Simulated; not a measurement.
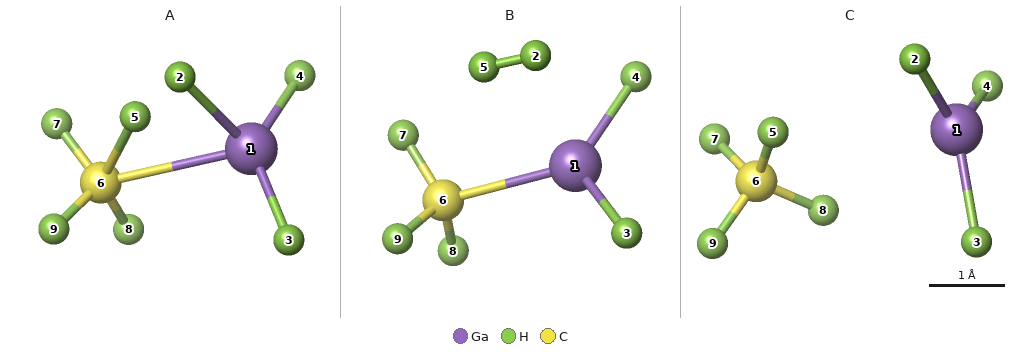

Three geometries of CH7Ga: a saddle point and the two relaxed ends that it joins, in shuffled order. The picture is a ball-and-stick view, seen at a tilt. Sticks join atoms that are closer than about 1.2 times the sum of their covalent radii (a little more with hydrogen).

Stationary points at PBE0-D4/def2-TZVP, single-point energies with wB97X-V, BLYP-D4, B3LYP-D4, B2PLYP, PBE0-D4, SPW92 (LDA) (def2-TZVPP where no basis is named). The energies are electronic, without zero-point or thermal terms, and both ends are the relaxed geometries reached downhill from the saddle, with any fragments still in contact.

Q: Which frame is the transition state, what reaction does it lead through, and what barrier is to be expected?

A: Frame A is the saddle point. Counted by bonded pieces, C holds CH₄ + GaH₃ and B holds CH₅Ga + H₂. From C over the saddle to B, bonds form: Ga1–C6 (2.98 → 2.20 → 1.97 Å), H2–H5 (2.52 → 1.07 → 0.75 Å). Bonds break: Ga1–H2 (1.57 → 1.75 → 2.40 Å), H5–C6 (1.10 → 1.50 → 2.94 Å). The saddle has one imaginary mode, 1425i cm⁻¹. The end C keeps a soft imaginary mode of 41i cm⁻¹, so it isn't quite a minimum. The end B keeps a soft imaginary mode of 95i cm⁻¹, so it isn't quite a minimum. With wB97X-V the barrier is 1.83 eV from C and 1.42 eV from B, and B lies 0.41 eV above C.

```tsv
level	barrier from C (eV)	barrier from B (eV)	B less C (eV)
wB97X-V	1.83	1.42	0.41
BLYP-D4	1.69	1.30	0.39
B3LYP-D4	1.79	1.37	0.42
B2PLYP	1.82	1.42	0.40
PBE0-D4	1.62	1.23	0.39
SPW92 (LDA)	1.15	0.80	0.36
```

Limits of the set-up: the start holds two separate molecules, 2.5 Å apart at their closest, whose relative position is a soft coordinate.

Run times: 21 timed runs behind this (inputs of 9 atoms) took 0.85 to 65 s of wall time each (median 2.2 s), on 2 threads (processor not recorded). For example: BLYP-D4/def2-TZVPP (3 runs), 1.4 to 1.5 s each; PBE0-D4/def2-TZVPP (3 runs), 1.9 to 2.2 s each; B3LYP-D4/def2-TZVPP (3 runs), 2.1 to 2.2 s each; wB97X-V/def2-TZVPP (3 runs), 6.5 s each; PBE0-D4/def2-TZVP vibrational analysis (3 runs), 60 to 65 s each. This isn't a like-for-like benchmark. The program was a development build.
